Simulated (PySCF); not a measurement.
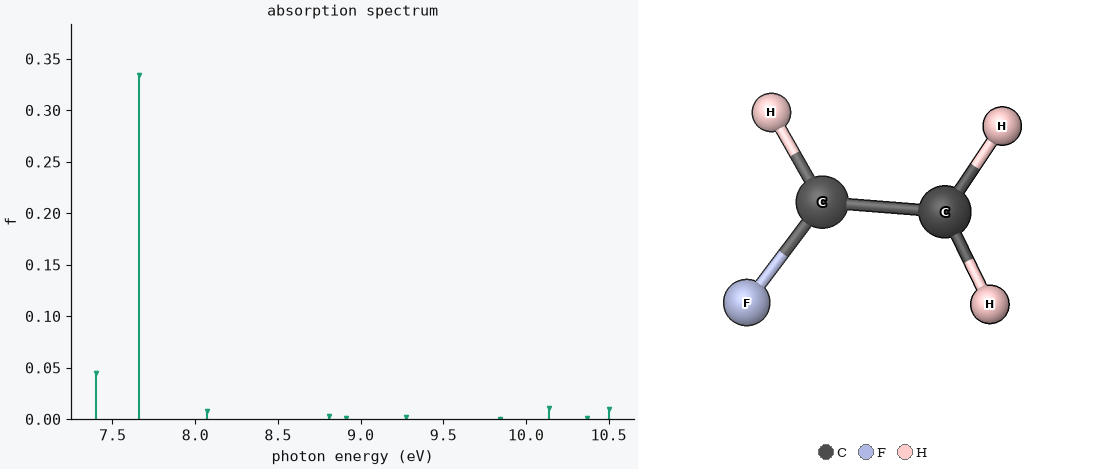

Computed absorption of C₂H₃F, SMILES C=CF. Vertical TDDFT excitations, CAM-B3LYP/def2-SVPD in PySCF 2.14.0, at a PBE0-D3(BJ)/def2-SVP geometry (no frequency check), gas phase. The lowest 10 singlet states are shown.

Does any vertical transition fall in the visible?

No singlet lies below 3.1 eV (beyond 400 nm), so at this level no vertical transition falls in the visible.

Where is the lowest singlet, and is it bright?

S1 lies at 7.40 eV (167 nm) with f = 0.044, mainly HOMO → LUMO+1 (96 %); it is weak.

Caveats: states above the negative HOMO energy depend on the basis; core orbitals are frozen in the response.

Timing: the TDDFT CAM-B3LYP/def2-SVPD run behind this (6 atoms in its input) took 6.5 s of wall time on one thread of Arm Neoverse V1, with a peak memory of 0.38 GiB. The host was shared with other jobs.
